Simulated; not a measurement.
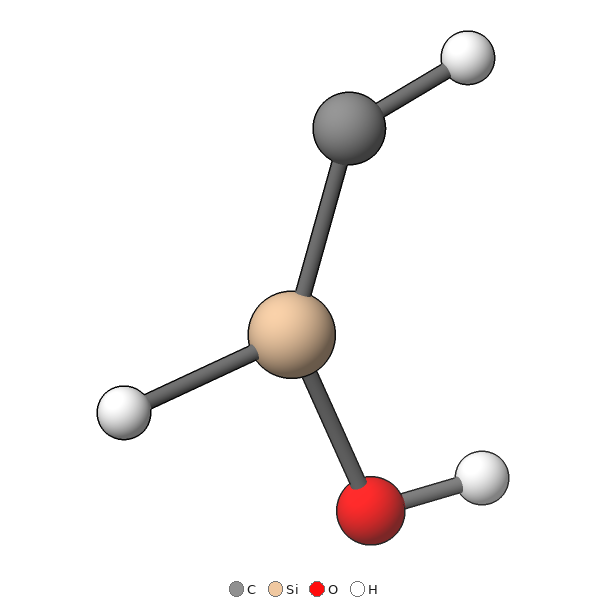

Charge −1, singlet. The geometry was computed by an optimisation with PBE0-D4/def2-TZVPD. No frequency run is at hand to confirm it as a minimum. Method: RHF-CCSD(T), frozen core/def2-TZVPPD.

Computed properties:

The species is CH₃OSi⁻.
- T1 diagnostic: 0.022

Cost: the CCSD(T)/def2-TZVPPD run behind this (6 atoms in its input) took 28 s on 2 threads of Arm Neoverse V2. The host was shared, and the program was a development build.
